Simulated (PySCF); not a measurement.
**GeH (charge +1): density, localisation and related maps**

```xyz
2

Ge    0.0000    0.0000   -0.0214
H     0.0000    0.0000    1.5676
```

These are results of PBE0/pcseg-2, non-relativistic, at a bond length of 1.589 Å in PySCF, not measurements.

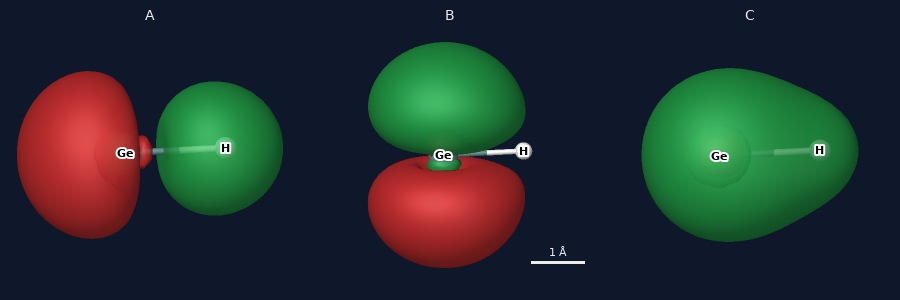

Figure 1. Three frontier orbitals, each drawn at the value that holds 80 % of its norm (green and red are the two phases), in no order; of a degenerate pair one member is drawn.

Name the orbitals and rank them from lowest to highest energy.

Orbital C: σ, occupied, −21.59 eV; mainly on Ge (85 %).
Orbital A: σ, occupied, −15.06 eV; mainly on Ge (70 %).
Orbital B: π, empty, −10.23 eV; almost wholly on Ge.

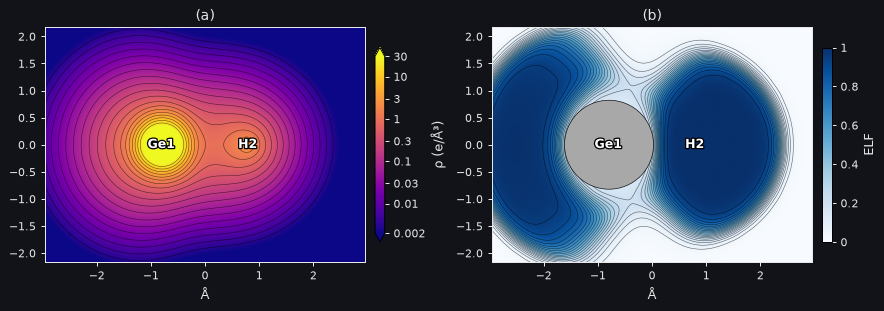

Figure 2. (a) total electron density; (b) electron localisation function on a plane that holds the molecular axis. Grey discs cover the atomic cores in the ELF map.

What do the fields say about this system?

The section cuts through Ge and H sites. Ge–H (1.59 Å): the density is about 1 e/Å³ at the midpoint; the ELF climbs to about 1 towards the hydrogen.

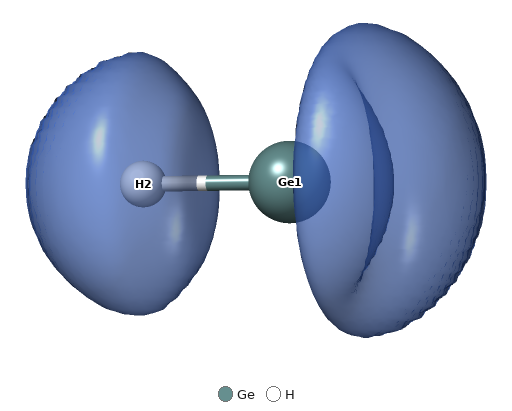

Figure 3. Isosurface of the ELF at 0.8 (blue), seen from one side. Only the valence region is drawn (cores and ρ < 0.01 e/Å³ removed).

Identify the bonds, lone pairs and shells in this picture.

At this value the surface marks out one region around a hydrogen nucleus and one lobe on Ge, pointing away from the bonds (lone pairs).
